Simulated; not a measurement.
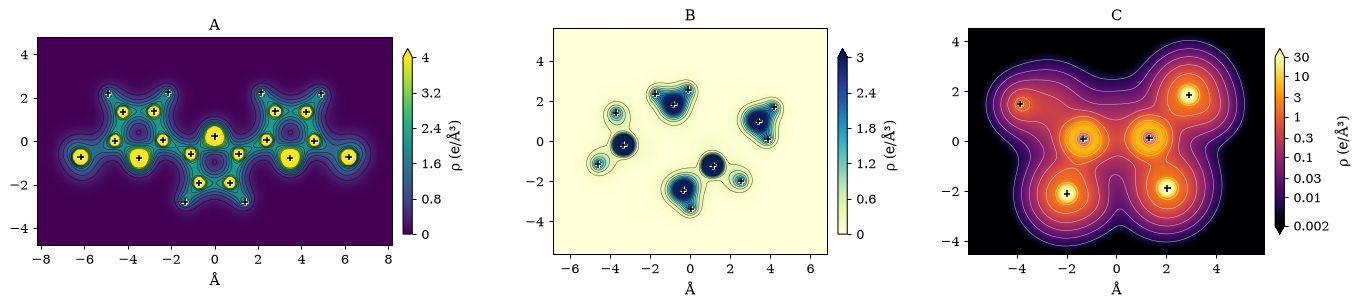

The electron density of 3 systems, each on a plane through atoms (crosses mark nuclei in the plane).

The calculation used an electronic-structure code, RKS PBE0-D4/def2-TZVP.

System 1: C₁₂H₈O₃S₂ (SMILES Sc1ccc(-c2ccc(-c3ccc(S)o3)o2)o1), the plane of atoms C6, O16 and C9. Geometry: PBE-D4/def2-SVP.

```yaml
atoms:
  - { symbol: S, position_ang: [6.2076, 0.1236, -0.1425] }
  - { symbol: C, position_ang: [4.5554, -0.2455, -0.5842] }
  - { symbol: C, position_ang: [4.0278, -0.8147, -1.7291] }
  - { symbol: C, position_ang: [2.6082, -0.7286, -1.6104] }
  - { symbol: C, position_ang: [2.3596, -0.1213, -0.3879] }
  - { symbol: C, position_ang: [1.1559, 0.2140, 0.3168] }
  - { symbol: C, position_ang: [0.9241, 0.8009, 1.5537] }
  - { symbol: C, position_ang: [-0.4884, 0.8852, 1.6990] }
  - { symbol: C, position_ang: [-1.0337, 0.3450, 0.5419] }
  - { symbol: C, position_ang: [-2.3861, 0.1634, 0.0988] }
  - { symbol: C, position_ang: [-2.9453, -0.3856, -1.0464] }
  - { symbol: C, position_ang: [-4.3595, -0.3044, -0.8749] }
  - { symbol: C, position_ang: [-4.5758, 0.2961, 0.3524] }
  - { symbol: S, position_ang: [-6.0496, 0.8410, 1.1214] }
  - { symbol: O, position_ang: [-3.3719, 0.5949, 0.9446] }
  - { symbol: O, position_ang: [-0.0345, -0.0676, -0.2997] }
  - { symbol: O, position_ang: [3.5399, 0.1905, 0.2321] }
  - { symbol: H, position_ang: [6.2131, -0.5398, 1.0544] }
  - { symbol: H, position_ang: [4.6075, -1.2509, -2.5493] }
  - { symbol: H, position_ang: [1.8506, -1.0812, -2.3172] }
  - { symbol: H, position_ang: [1.6952, 1.1279, 2.2583] }
  - { symbol: H, position_ang: [-1.0564, 1.2924, 2.5412] }
  - { symbol: H, position_ang: [-2.3922, -0.8070, -1.8917] }
  - { symbol: H, position_ang: [-5.1397, -0.6524, -1.5599] }
  - { symbol: H, position_ang: [-5.9117, 0.1242, 2.2788] }
```

System 2: H₆Mo₃S₈, the plane of atoms Mo3, Mo1 and S4. Geometry: r2SCAN-D4/def2-SVP; core potentials replace the inner electrons of Mo; not at a stationary point (largest force 0.7 eV/Å).

```yaml
atoms:
  - { symbol: Mo, position_ang: [-0.8704, 0.0633, 0.8569] }
  - { symbol: Mo, position_ang: [0.0268, 1.3875, -1.0053] }
  - { symbol: Mo, position_ang: [0.9758, -1.2051, -0.5480] }
  - { symbol: S, position_ang: [0.0573, 0.9155, 2.5891] }
  - { symbol: S, position_ang: [1.0975, 0.0347, -2.4648] }
  - { symbol: S, position_ang: [-3.1628, 0.4605, 0.5306] }
  - { symbol: S, position_ang: [-0.8336, -2.3925, 0.7386] }
  - { symbol: S, position_ang: [1.5036, 2.7675, 0.0400] }
  - { symbol: S, position_ang: [-1.8252, 2.4146, -1.9032] }
  - { symbol: S, position_ang: [2.9514, -1.0499, 0.5806] }
  - { symbol: S, position_ang: [0.9334, -3.2185, -1.6833] }
  - { symbol: H, position_ang: [-3.4598, 0.3983, 1.8564] }
  - { symbol: H, position_ang: [-0.1559, -2.4313, 1.9166] }
  - { symbol: H, position_ang: [1.2154, 2.3776, 1.3467] }
  - { symbol: H, position_ang: [-2.8274, 2.1537, -1.0085] }
  - { symbol: H, position_ang: [2.6807, 0.2443, 0.9320] }
  - { symbol: H, position_ang: [1.6930, -2.9203, -2.7745] }
```

System 3: Al₈H₂₂N₇ (Al8N7 wurtzite off rod) (charge −1), the plane of atoms N6, Al4 and H21. Geometry: PBE-D4/def2-SVP.

```xyz
37

Al    0.2723   -1.7823   -2.7219
N    -1.3118   -0.7535   -3.3137
N     0.2073   -1.6270   -0.7968
Al   -1.4059   -0.8108   -0.1230
Al    0.1950   -1.7842    2.4779
N    -1.3113   -0.7581    1.7884
Al   -1.4087    1.1320   -2.7191
N    -1.3052    0.9952   -0.7943
Al   -1.4447    1.0585    2.4807
Al    1.8323   -0.8677   -0.1089
N     1.7075   -0.7564    1.7979
N     1.7005    0.9816   -0.7433
Al    0.1662    2.0207   -0.1061
Al    1.8523    1.0661    2.4666
N     0.2017    1.8542    1.8004
H     0.0902   -3.3151   -3.2048
H     1.5358   -0.9421   -3.2944
H    -2.1730   -1.2505   -3.0318
H    -1.3248   -0.7600   -4.3456
H     0.1799   -2.5886   -0.4066
H    -2.7308   -1.5745   -0.6575
H     0.2019   -3.2412    1.7252
H     0.1941   -1.8667    4.0910
H    -2.1566   -1.2460    2.1321
H    -2.8271    1.7425   -3.2000
H    -0.0493    1.8059   -3.2918
H    -2.1511    1.4524   -0.4027
H    -2.7032    1.7952    1.7301
H    -1.5152    1.0967    4.0939
H     3.1806   -1.5972   -0.5942
H     2.5471   -1.2413    2.1599
H     1.7191    0.9933   -1.7781
H     2.5541    1.4736   -0.4272
H     0.2094    3.5538   -0.5893
H     1.9722    1.1337    4.0749
H     3.0965    1.7845    1.6684
H     0.2026    2.8233    2.1638
```

### Which map belongs to which system?

Panel A is system 1, C₁₂H₈O₃S₂: the plane holds S, C, O and H. C–O (1.37 Å): ρ at the midpoint is about 2.3 e/Å³, with its minimum of 1.9 e/Å³ about 0.5 Å from C. Panel B is system 3, Al₈H₂₂N₇: the plane holds N, Al and H. Al–N (1.91 Å): ρ at the midpoint is about 0.67 e/Å³. Panel C is system 2, H₆Mo₃S₈: the plane holds Mo, S and H. Mo–S (2.14 Å): ρ at the midpoint is about 1 e/Å³.

Timing: 3 timed runs behind this (PBE0-D4/def2-TZVP single point; inputs of 17 to 37 atoms) took 3.1 to 12 s of wall time each, on one NVIDIA H100 GPU, with 2 threads of AMD EPYC 7R13. Launch command of the longest: `dft run in.yaml --threads 2 --pin off --events-out ev --progress --plain --max-ram 32768MiB --backend cuda --devices 0, --max-vram 18GiB`. The hosts and some GPUs were shared, so the times are rough. The program was a development build.
